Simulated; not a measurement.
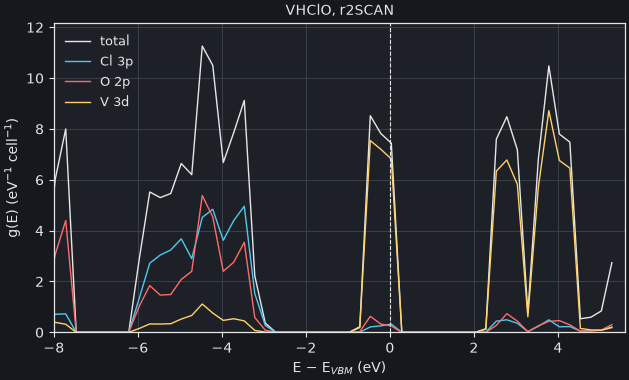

Density of states. Energies are counted from the top of the valence band. The partial curves are projected on Löwdin-orthogonalised atomic shells.

System: VHClO, space group P6_3mc (No. 186), 8 atoms in the cell, a structure borrowed from another compound.

```cif
data_structure
_symmetry_space_group_name_H-M 'P 1'
_symmetry_Int_Tables_number 1
_cell_length_a 3.4951
_cell_length_b 3.4951
_cell_length_c 9.8074
_cell_angle_alpha 90.000
_cell_angle_beta 90.000
_cell_angle_gamma 60.000
_cell_volume 103.76
loop_
_atom_site_label
_atom_site_type_symbol
_atom_site_fract_x
_atom_site_fract_y
_atom_site_fract_z
_atom_site_occupancy
V1 V 0.33330 0.33340 0.00000 1
V2 V 0.66660 0.66670 0.50000 1
Cl1 Cl 0.33330 0.33340 0.33700 1
Cl2 Cl 0.66660 0.66670 0.83700 1
O1 O 0.00000 0.00000 0.10000 1
O2 O 0.00000 0.00000 0.60000 1
H1 H 0.00000 0.00000 0.00000 1
H2 H 0.00000 0.00000 0.50000 1
```

Method: DFT with r2SCAN, PAW plane waves, spin-polarised, 6×6×2 k mesh, Methfessel-Paxton smearing of 0.022 eV.

Q: Is there a gap at the Fermi level, and how wide?

A: There is a gap; over the k points computed it is 2.37 eV.

Q: Where is the centre of the V 3d band?

A: Over the range shown, the centre of the V 3d weight lies 1.7 eV above the valence-band top, and about 35 % of the shell is filled.

Q: Which states form the band edges?

A: By projected weight, the top eV of the valence band is V 3d almost alone; the bottom eV of the conduction band is V 3d (85 %). Both edges come from the same d shell, so this is a d–d gap.

The run kept no symmetry, so the electronic state (orbital or magnetic order) can be less symmetric than the lattice. The structure was built from a prototype or by substitution, so it need not be a known phase. The atoms aren't at rest in this cell (largest force 1.4 eV/Å), so the relaxed material can differ.

Time and hardware: the run behind this (8 atoms in its input) took 2.3 min (wall time) on one thread (processor not recorded). The program was a development build.
